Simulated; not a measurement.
# Single-point calculation of SrZn$_{2}$Se$_{3}$

The run: single-point calculation of SrZn$_{2}$Se$_{3}$ (I4/mmm, 6 atoms in the cell). Method and program: DFT, PBE, plane waves, PAW, no spin polarisation.

The structure was built on a prototype by a generator; it need not be a known phase. The geometry comes from this level: PBE. It belongs to a series of runs on one base structure; here: volume -3%. Figures and captions count atoms from 1; the log counts them from 0 in places.

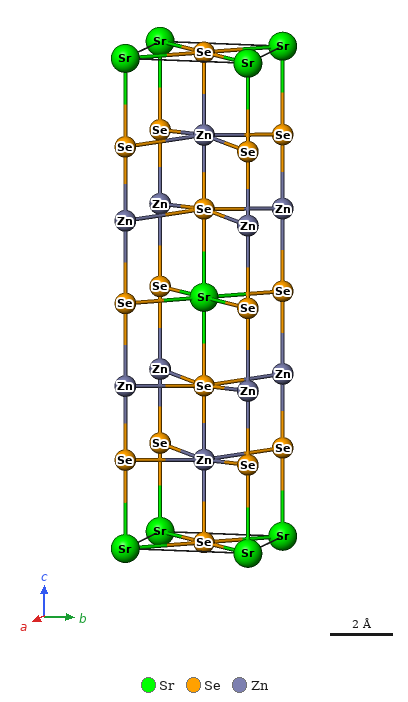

Fig. 1: The structure as given in the input (ball-and-stick view of the cell 2 times as large as that of the calculation, set on its symmetry axes, seen slightly off an axis). An atom can appear more than once, as a periodic image. Near neighbours in the periodic cell (some may lie outside the picture): Sr has 6 Se at 2.91 to 2.94 Å; Se has 1 Sr at 2.91 Å and 5 Zn at 2.44 to 2.94 Å; Zn has 6 Se at 2.44 to 2.94 Å; Se has 4 Sr at 2.94 Å and 2 Zn at 2.72 Å.

### Input file
```yaml
crystal:
  lattice:
    - [-2.0776996004, 2.0776996004, 8.073413616]
    - [2.0776996004, -2.0776996004, 8.073413616]
    - [2.0776996004, 2.0776996004, -8.073413616]
  atoms:
    - { symbol: Sr, position: [0.0, 0.0, 0.0] }
    - { symbol: Se, position: [0.8195711051, 0.8195711051, 0.0] }
    - { symbol: Zn, position: [0.331360045, 0.331360045, 0.0] }
    - { symbol: Se, position: [0.1804288949, 0.1804288949, 0.0] }
    - { symbol: Zn, position: [0.668639955, 0.668639955, 0.0] }
    - { symbol: Se, position: [0.5, 0.5, 0.0] }
kpoints:
  mp_grid: { grid: [8, 8, 8] }
hamiltonian:
  xc: pbe
scf:
  occupations: { method: fermi_dirac, width: 0.02 }
  n_extra_bands: 5
output:
  forces: true
  stress: true
  eigenvalues: true
```

Command:
```bash
dft run input.yaml --threads 2 --pin off --max-ram 3686MiB --backend cpu --events-out ev --progress --plain --runs-dir out
```

### The program's output
```
basis.fft_grid_basis auto: the FFT boxes are laid along the combinations [[1, 0, 1], [0, 1, 1], [0, 0, 1]] of the cell's own vectors, 4.155, 4.155 and 8.591 Å long. The dense box has 30×30×60 points. Along the cell's own vectors, as sized, it would have 60×60×60, 4.00 times as many. Of the 16 symmetry operations that the crystal satisfies within crystal.symmetry.tolerance (time reversal apart; of a slab, those that keep its plane) the dense box along the cell's own vectors carries 16, and the one as laid loses 12 of those. basis.fft_grid_basis: typed keeps the cell's own vectors: state it where this run's energies or levels are differenced outside the engine with another run's, or held beside a run that keeps those vectors.
scf.n_extra_bands = 5 over 41 filled bands (N_el = 82.0): the run solves 46 bands
Engine: dft, aarch64-unknown-linux-gnu
Pseudopotentials: kind: paw
Pseudopotential: Sr, paw, valence charge 10, recommended cutoff 420 eV (normal), Sr.paw
Pseudopotential: Se, paw, valence charge 16, recommended cutoff 420 eV (normal), Se.paw
Pseudopotential: Zn, paw, valence charge 12, recommended cutoff 420 eV (normal), Zn.paw
Functional definition: PBE
  parameter kappa = 0.804
  parameter beta = 0.06672455060314922
  exchange = pbe_x(kappa = kappa, mu = beta*pi^2/3)
  correlation = pbe_c(beta = beta)
Crystal: 6 atoms, lattice volume = 139.406 Å³
Basis set: ecut = 420 eV, 2727 PW (Γ), FFT grids on a1+a3, a2+a3, a3, exchange–correlation on 60×60×120 points (8 copies of the dense FFT grid, shifted against one another)
Bands: 46, of which v1, the nominal top of the filled ones, is band 41 counted from 1 (40 counted from 0)
Symmetry: 16 space group operations
Space group: I4/mmm (ITA 139), of the structure as read, at distance tolerance 5.2e-5 Å
k-points: 59 of 512
Non-local potential: Sr, projectors of the file, l = 0: 3, l = 1: 2, l = 2: 2
Non-local potential: Se, projectors of the file, l = 0: 2, l = 1: 2, l = 2: 3, l = 3: 1
Non-local potential: Zn, projectors of the file, l = 0: 2, l = 1: 2, l = 2: 3, l = 3: 1
PAW form: soft (Blöchl's): semilocal exchange-correlation on the pseudo side does not see the compensation charge
PAW one-centre angular grid: Sr, 110 points (default); XC on 64 Gauss nodes
PAW one-centre angular grid: Se, 590 points (default); XC on 64 Gauss nodes
PAW one-centre angular grid: Zn, 590 points (default); XC on 64 Gauss nodes
Initial density: superposition of atomic densities (neutral atoms: chi_scale 0, normalization atom), corrected by the library's trained network
Initial wavefunctions: pseudopotential atomic-orbital guess
Functional: x = pbe(κ = 0.804, μ = 0.2195149727645171), c = pbe(β = 0.06672455060314922)
SCF iter   1: F=—  HF=-26594.482271 eV  |F-HF|=—  |Δ(HF+E_count)|=         —  Δρ=1.09e-3  dr2=1.55e-3  ethr=1.77e-3  ⟨swp⟩=9.5  Hψ=12171  notcnv=0
preconditioner: auto → Resta (q_TF=auto, 2.497 Å⁻¹)  ε∞=5.6  [insulator: Δε(μ)=0.413 eV  Ē_g=10.319 eV  σ=0.020 eV  W_gap=0.53  n_scr=42 (ndim 8)  ℏωp=22.2 eV  f_vac=0.009  D(μ)=0.15/eV (n_scr^D=0)  ε∞_Penn≈5.6]
SCF iter   2: F=—  HF=-26594.483472 eV  |F-HF|=—  |Δ(HF+E_count)|=   1.20e-3  Δρ=5.73e-4  dr2=7.75e-4  ethr=1.89e-6  ⟨swp⟩=3.0  Hψ=6764  notcnv=0  defer=39
SCF iter   3: F=—  HF=-26594.483474 eV  |F-HF|=—  |Δ(HF+E_count)|=   2.58e-6  Δρ=2.99e-4  dr2=1.74e-4  ethr=9.46e-7  ⟨swp⟩=2.1  Hψ=5060  notcnv=0  defer=39
SCF iter   4: F=—  HF=-26594.483500 eV  |F-HF|=—  |Δ(HF+E_count)|=   2.58e-5  Δρ=1.11e-4  dr2=1.63e-5  ethr=2.13e-7  ⟨swp⟩=2.0  Hψ=3780  notcnv=0  defer=39
SCF iter   5: F=—  HF=-26594.483490 eV  |F-HF|=—  |Δ(HF+E_count)|=   9.69e-6  Δρ=6.75e-5  dr2=4.76e-6  ethr=1.99e-8  ⟨swp⟩=2.0  Hψ=4888  notcnv=0  defer=39
SCF iter   6: F=—  HF=-26594.483489 eV  |F-HF|=—  |Δ(HF+E_count)|=   1.80e-6  Δρ=1.94e-5  dr2=8.10e-7  ethr=5.81e-9  ⟨swp⟩=2.0  Hψ=5078  notcnv=0  defer=39
SCF iter   7: F=—  HF=-26594.483489 eV  |F-HF|=—  |Δ(HF+E_count)|=   2.39e-7  Δρ=6.87e-6  dr2=1.03e-7  ethr=9.88e-10  ⟨swp⟩=2.1  Hψ=4040  notcnv=0  defer=39
SCF iter   8: F=-26594.483489 eV  HF=-26594.483489 eV  |F-HF|=8.11e-10  |Δ(HF+E_count)|=   6.31e-8  Δρ=2.60e-6  dr2=1.06e-8  ethr=1.22e-10  ⟨swp⟩=9.2  Hψ=12723  notcnv=0
SCF 1 converged in 8 iterations: F = -26594.483489 eV  dr2 = 1.06e-8
  greatest PAW one-centre occupation: 1.000 electrons in one spin orbital (limit 2), on the Se atom at site 3 (counted from 0), in its partial waves of l = 2
```

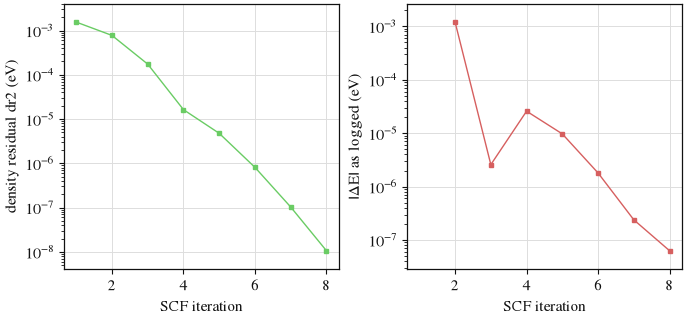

Fig. 2: Convergence of the self-consistent field: density residual dr2 and size of the energy change against the SCF iteration. The residual falls at every step.

```
SCF converged after 8 iterations
Free energy (F): -26594.483489 eV
Harris-Foulkes:  -26594.483489 eV  (|F-HF|=8.11e-10)
Internal energy: -26594.483243 eV  (E = F + TS)
E sigma→0 (E₀):  -26594.483366 eV
Entropy (-TS):   -0.000246 eV (-0.041 meV/atom)
Fermi energy:    7.977174 eV
--- Per-component energies (eV) ---
  E_band       = -1148.561909
  E_kinetic    = 865.835435
  E_local      = -11486.251004  (includes V_loc(G=0)·N_el)
  E_nonlocal   = -353.202709
  E_hartree    = 5285.703667
  E_xc         = -760.291127
  E_vxc        = -560.545315  (∫ρ·V_xc dr)
  E_paw        = -12089.068498  (= ΣΔE_a)
  E_vpaw       = -185.802134  (= ΣTr[D̂ρ^β])
  E_aug_tail   = -0.002511  (compensation charges beyond the density's cutoff)
  E_ewald      = -8057.206496
  E_smearing   = -0.000246  (= −TS)
  E_closure    = -0.000000  (closes the sum)
  Σ components = -26594.483489   (vs F -26594.483489, Δ=0.00e0)
--- Forces (eV/Å), atoms counted from 1 ---
  atom   1  Sr    -0.00000000     0.00000000    -0.00000000
  atom   2  Se    -0.00000000    -0.00000000     0.05605105
  atom   3  Zn    -0.00000000    -0.00000000     0.10181235
  atom   4  Se    -0.00000000    -0.00000000    -0.05605105
  atom   5  Zn    -0.00000000    -0.00000000    -0.10181235
  atom   6  Se    -0.00000000     0.00000000    -0.00000000
  max |Σ_I F_I| component: 4.16e-17 eV/Å
--- Stress (GPa, compression-positive) ---
        1.529991       0.000000      -0.000000
        0.000000       1.529991      -0.000000
        0.000000       0.000000       2.125827
  P = ⅓ Tr σ = 1.7286 GPa (17.286 kbar)
--- Band table (eV; the first three rows and the last of 59) ---
  k-point 0: bands = ["-38.6702", "-38.6347", "-38.6347", "-38.6216", "-38.6213", "-38.6097", "-38.6097", "-38.6091", "-38.6091", "-38.5952", "-38.5947", "-38.5941", "-38.5939", "-38.5485", "-38.5413", "-26.0518", "-8.3291", "-8.1296", "-8.1296", "-4.8339", "-4.1925", "-3.5372", "1.4270", "1.4586", "1.5540", "1.5540", "1.5548", "1.5846", "1.5925", "1.6162", "1.6208", "1.6208", "4.0008", "4.6630", "6.0687", "6.0687", "6.6745", "6.8637", "6.8637", "7.8393", "7.8393", "7.9756", "10.0572", "10.5330", "12.7126", "12.9437"]
  k-point 1: bands = ["-38.6702", "-38.6347", "-38.6347", "-38.6216", "-38.6213", "-38.6097", "-38.6096", "-38.6092", "-38.6091", "-38.5952", "-38.5948", "-38.5940", "-38.5938", "-38.5485", "-38.5412", "-26.0490", "-8.3212", "-8.2108", "-8.1554", "-4.6787", "-4.0382", "-3.5348", "1.4336", "1.4519", "1.5338", "1.5342", "1.5437", "1.5764", "1.5930", "1.6173", "1.6175", "1.6254", "3.6246", "4.5290", "5.7400", "6.2520", "6.3366", "6.5305", "6.6681", "7.0588", "7.6623", "9.5021", "10.7741", "10.8936", "12.5792", "13.0088"]
  k-point 2: bands = ["-38.6701", "-38.6347", "-38.6347", "-38.6215", "-38.6214", "-38.6097", "-38.6095", "-38.6094", "-38.6091", "-38.5951", "-38.5949", "-38.5939", "-38.5938", "-38.5486", "-38.5411", "-26.0420", "-8.3209", "-8.3033", "-8.2177", "-4.3355", "-3.8468", "-3.5592", "1.4274", "1.4550", "1.4885", "1.5160", "1.5292", "1.5980", "1.6056", "1.6103", "1.6369", "1.6523", "3.4208", "4.2778", "5.0756", "5.3144", "6.0282", "6.1011", "6.4779", "7.2997", "7.8699", "9.5187", "11.2580", "11.8193", "12.1157", "12.7512"]
  k-point 58: bands = ["-38.6702", "-38.6347", "-38.6347", "-38.6216", "-38.6213", "-38.6097", "-38.6097", "-38.6091", "-38.6091", "-38.5952", "-38.5947", "-38.5941", "-38.5939", "-38.5485", "-38.5413", "-26.0518", "-8.3370", "-8.1296", "-8.1296", "-4.5517", "-4.4073", "-3.6581", "1.3541", "1.5482", "1.5482", "1.5542", "1.5848", "1.5931", "1.6160", "1.6270", "1.6270", "1.6954", "4.2828", "4.7799", "5.3742", "6.0096", "6.0096", "7.2343", "7.2343", "7.4600", "7.4600", "9.1930", "10.0400", "10.8273", "12.4713", "12.9452"]
```

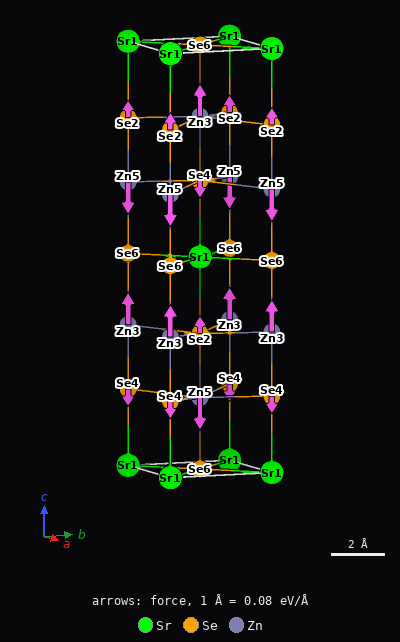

Fig. 3: Forces on the atoms as pink arrows (ball-and-stick view of the cell 2 times as large as that of the calculation, set on its symmetry axes, seen slightly off an axis; atoms are numbered from 1 in the order of the input). The largest act on Zn3, Zn5 (0.10 eV/Å); Se2, Se4 (0.06 eV/Å). The geometry is not a stationary point of this energy.

### Summary

```tsv
quantity	value
outcome	converged
space group (tolerance 0.01 Å)	I4/mmm (139)
electrons treated	82
free energy	−26594.4835 eV
Fermi energy	7.977 eV
band gap	0.05 eV
pressure	1.73 GPa
largest force (length of the vector)	0.102 eV/Å
hardware	2 threads of Arm Neoverse V2, 24 GiB of memory available, shared host
wall time	11 s (CPU time 22 s)
peak memory	0.58 GiB
```
